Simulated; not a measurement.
LuBi: single-point calculation

LuBi (F-43m, 2 atoms in the cell), set up with DFT, LDA, paw_fr, spin-orbit coupling.

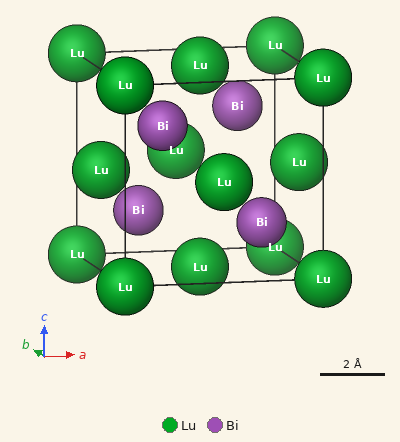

The structure (spheres-only view of the cell 4 times as large as that of the calculation, set on its symmetry axes, seen slightly off an axis). An atom can appear more than once, as a periodic image.

Input file
```yaml
crystal:
  lattice:
    - [0.0, 3.2032161712, 3.2032161712]
    - [3.2032161712, 0.0, 3.2032161712]
    - [3.2032161712, 3.2032161712, 0.0]
  atoms:
    - { symbol: Lu, position: [0.0, 0.0, 0.0] }
    - { symbol: Bi, position: [0.25, 0.25, 0.25] }
  symmetry: { detect: false }
kpoints:
  mp_grid: { grid: [12, 12, 12] }
scf:
  occupations: { method: fermi_dirac, width: 0.08 }
hamiltonian:
  xc: lda
  pseudopotentials: { kind: paw_fr }
output:
  forces: true
  stress: true
  eigenvalues: true
  populations: true
magnetization:
  noncollinear: true
  spin_orbit: true
```

Hardware: 1 thread of Arm Neoverse V1, 24 GiB of memory available, shared host.

Launched with:
```bash
dft run input.yaml --threads 1 --pin off --max-ram 2048MiB --backend cpu --events-out ev --progress --plain --runs-dir out
```

The program's output
```
Lu: projections on atomic orbitals take those of the free atom [Kr 4d10] 4f14 5s2 5p6 5d1 6s2, of charge +0.00 (hamiltonian.pseudopotentials.projection_atoms); the dataset's partial waves leave at most 6.8e-7 of an orbital's norm unspanned inside its sphere
Engine: dft, aarch64-unknown-linux-gnu
Pseudopotentials: kind: paw_fr
Pseudopotential: Lu, paw_fr, valence charge 25, recommended cutoff 420 eV (normal), Lu.paw#standard-fr
Pseudopotential: Bi, paw_fr, valence charge 15, recommended cutoff 420 eV (normal), Bi.paw#standard-fr
Functional definition: SPW92
  exchange = slater_x
  correlation = pw_c
non-collinear run that drives no moment, with spin-orbit: no starting moment large enough to seed its density (crystal.atoms[].spin), no starting occupations that ask for one, no magnetisation constraint and no magnetic field, so the semilocal B_xc is pinned to zero
name one with --spill-dir DIR, on a local disk that has 2.15 GiB free on top of a fifth of its size, which is kept free (a 1 TiB disk: 206.95 GiB free)
with nothing else changed it takes a maximum of at least 3.71 GiB, with nothing to spare, and 4.08 GiB leaves up to a tenth: --max-ram 4.08GiB where that set the maximum, else more of the term that did, and with no share typed, where 4.08 GiB is over 0.88 of the host's memory or its container's limit, a share of 0.88 or more that holds the maximum too (--max-ram-frac F), where one does; The budget is ten elevenths of this run's memory maximum, which was set by `override`, `--max-ram`. Only more of that lifts it, as far as the next of its terms, where there is one: `probe`, the memory found free on the host or within its container's limit (plus what this process already holds); `hard-limit-fraction`, `--max-ram-frac`'s share of the host's memory or its container's limit, at most the whole. Or run on fewer --threads (every phase holds memory for each worker), or reduce the deck (k-points, bands, cutoff, basis.xc_grid; a resume cannot: its deck is fixed); --dry-run prints the memory plan (there is none under scf.eigensolver.kind: dense, nor of a phonons: deck that is refused for the q-mesh of its integrals; under relax.cell it leaves out what runs after the relaxation; the manual's page Python interface lists what else it leaves out, under The engine at run.memory_plan())
```

Outcome

| quantity | value |
| --- | --- |
| outcome | refused by the program |
| space group (tolerance 0.01 Å) | F-43m (216) |

Settings chosen away from the usual ones: crystal.symmetry = {"detect": false}, hamiltonian.pseudopotentials = {"kind": "paw_fr"}, magnetization = {"noncollinear": true, "spin_orbit": true}. The program refused the input: “memory limit exceeded: the `cold-start seed` phase needs 3.70 GiB against the run's memory maximum of 2.00 GiB; largest carriers: wavefunctions 3.18 GiB, unmodelled-tail allowance 0.28 GiB, plane-wave basis 0.14 GiB, ion tables 0.11 GiB, density 0.00 GiB; a later phase of this entry needs more than this one
”

Time and hardware: the run behind this (2 atoms in its input) lasted 1.8 s of wall time on one thread of Arm Neoverse V1. The machine was shared, and the program was a development build.
